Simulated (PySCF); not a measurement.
## Single-point calculation, with input and output: BF

System: BF.
Method: RKS-based PBE0, B def2-TZVPD, F def2-TZVPD; non-relativistic Hamiltonian; density fitting (PySCF 2.14.0).

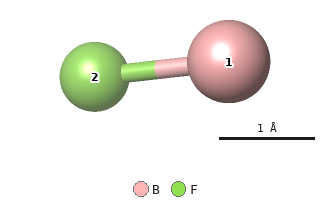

Figure 1. The structure (ball-and-stick view, seen at a tilt; atoms are numbered from 1 in the order of the input). Bond lengths as drawn: B–F 1.56 Å.

Input file:
```python
from pyscf import gto, scf, dft
mol = gto.M(atom='''
B      0.000000     0.000000     0.000000
F      0.000000     0.000000     1.565000''',
    basis={'B': 'def2-TZVPD', 'F': 'def2-TZVPD'},
    charge=0, spin=0)
mf = dft.RKS(mol, xc='PBE0')
mf.grids.atom_grid = (50, 194)
aux = {'B': 'def2-universal-JKFIT', 'F': 'def2-universal-JKFIT'}
mf = mf.density_fit(auxbasis=aux)
mf.conv_tol = 1e-08
mf.diis_space = 10
mf.max_cycle = 60
mf.init_guess = 'minao'
mf.verbose = 4
mf.kernel()
```

The script is an equivalent of the set-up of the self-consistent field. The run itself was carried out by a driver, which started from the orbitals of the step before it where there was one and computed the further properties.

Machine: 2 threads of Arm Neoverse V1, 24 GiB of memory available, shared host.

Launched with:
```bash
OMP_NUM_THREADS=2 python axn.py task.json out
```

What the program printed:
```
init E= -124.392149335984
  HOMO = -0.289741582500977  LUMO = -0.0652080986867322  gap/eV = 6.10987
cycle= 1 E= -124.465605457424  delta_E= -0.0735  |g|= 0.587  |ddm|= 0.756
  HOMO = -0.303535711113758  LUMO = -0.104456562403032  gap/eV = 5.41722
cycle= 2 E= -123.958181118966  delta_E= 0.507  |g|= 1.83  |ddm|= 0.968
  HOMO = -0.335204468422848  LUMO = -0.0915498442746236  gap/eV = 6.63018
cycle= 3 E= -124.534991331765  delta_E= -0.577  |g|= 0.0449  |ddm|= 0.674
  HOMO = -0.332673440830821  LUMO = -0.0858766051203628  gap/eV = 6.71568
cycle= 4 E= -124.535224402297  delta_E= -0.000233  |g|= 0.017  |ddm|= 0.0328
  HOMO = -0.331257914183894  LUMO = -0.0848335310328886  gap/eV = 6.70555
cycle= 5 E= -124.535284302206  delta_E= -5.99e-05  |g|= 0.00139  |ddm|= 0.00826
  HOMO = -0.330990800603754  LUMO = -0.0845856343017559  gap/eV = 6.70503
cycle= 6 E= -124.535284883263  delta_E= -5.81e-07  |g|= 0.000593  |ddm|= 0.00179
  HOMO = -0.331095300766989  LUMO = -0.0846917598217209  gap/eV = 6.70498
cycle= 7 E= -124.535284957264  delta_E= -7.4e-08  |g|= 0.000113  |ddm|= 0.000508
  HOMO = -0.331085192799957  LUMO = -0.0846868289566531  gap/eV = 6.70484
cycle= 8 E= -124.535284959333  delta_E= -2.07e-09  |g|= 1.06e-05  |ddm|= 7.66e-05
  HOMO = -0.331087809212427  LUMO = -0.0846895062703238  gap/eV = 6.70484
Extra cycle  E= -124.53528495928  delta_E= 5.26e-11  |g|= 2.18e-05  |ddm|= 1.76e-05
converged SCF energy = -124.53528495928
```

Summary:

| quantity | value |
| --- | --- |
| outcome | converged |
| SCF energy | −124.535285 hartree |
| wall time | 1 s (CPU time 1.6 s) |
| peak memory | 0.26 GiB |
